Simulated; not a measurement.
Input

```
crystal:
  periodic: [false, false, false]
  atoms:
    - { symbol: Sn, position_ang: [-0.580874, -0.081013, -0.523047] }
    - { symbol: Cl, position_ang: [-0.043053, 0.49536, 3.006219] }
    - { symbol: Cl, position_ang: [1.715895, 0.077925, 0.075528] }
    - { symbol: Cl, position_ang: [-0.937118, 1.713733, -2.068755] }
    - { symbol: Cl, position_ang: [-0.703581, -2.129279, -1.755941] }
    - { symbol: Si, position_ang: [-2.621485, -0.036478, 0.963997] }
    - { symbol: H, position_ang: [-3.75754, -0.295817, 0.017639] }
    - { symbol: H, position_ang: [-2.587739, -1.123273, 1.998121] }
    - { symbol: H, position_ang: [-2.761781, 1.318684, 1.582682] }
    - { symbol: H, position_ang: [-1.279624, 0.060156, 3.269457] }
basis:
  gaussian: { orbitals: def2-SVP }
hamiltonian:
  xc: blyp
  dispersion: d4
relax:
  f_tol: 0.03
  max_steps: 50
output:
  orbitals: {}
```

Command:

```sh
dft run input.yaml --threads 4 --pin off --max-ram 5120MiB --backend cpu --events-out ev --progress --plain --runs-dir out
```

The fields are those of the run's last geometry, not of the input's.

Core potentials replace the inner electrons of Sn.

These are results of RKS BLYP-D4/def2-SVP, not measurements.

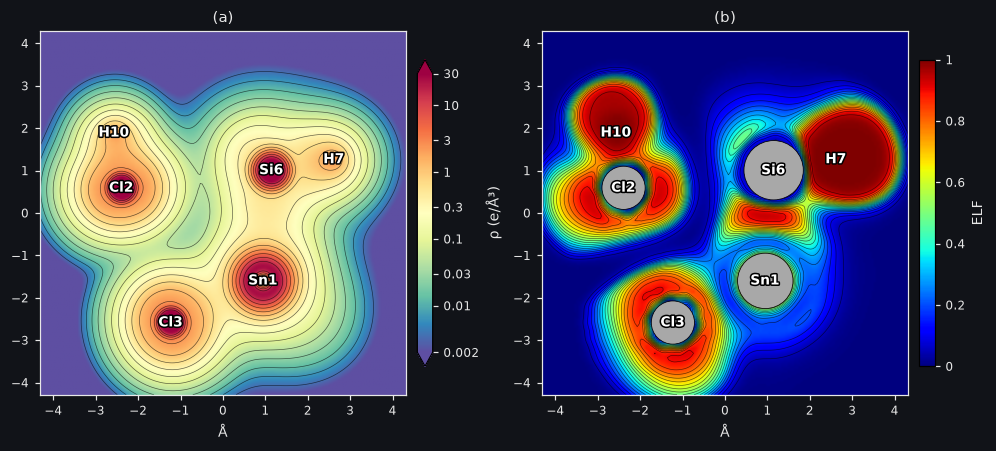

Cl₃H₃SiSn···HCl. (a) electron density; (b) electron localisation function on the plane of atoms Sn1, Si6 and H7. Grey discs cover the atomic cores in the ELF map.

Interpret the plot.

Answer.
- The plane passes through Sn, Cl, Si and H nuclei.
- Si6···Cl2 (3.56 Å): the density falls to about 0.05 e/Å³ on the way; the ELF dips to about 0.05 between them (a weak contact between the two molecules).
- Sn–Cl (2.39 Å): ρ at the midpoint is about 0.5 e/Å³; the ELF peaks at about 0.80 in the valence shell of Cl, 0.8 Å from its nucleus, and drops to about 0.15 between the two atoms.
- Si–Sn (2.62 Å): ρ at the midpoint is about 0.46 e/Å³; the ELF peaks at about 0.95 between the atoms (a covalent bond).
- Cl–H (1.30 Å): ρ is about 1.8 e/Å³ halfway; the ELF climbs to about 1 towards the hydrogen, as it does in any bond to H.
- Si–H (1.50 Å): ρ is about 0.75 e/Å³ halfway; the ELF climbs to about 1 towards the hydrogen.
- The ELF also peaks beside Cl3 and Cl2, away from the bonds: lone-pair regions.

Run time: the BLYP-D4/def2-SVP relaxation behind this (10 atoms in its input) took 19 s on 4 threads of Arm Neoverse V2, with a peak memory of 0.22 GiB. The host was shared, and the program was a development build.
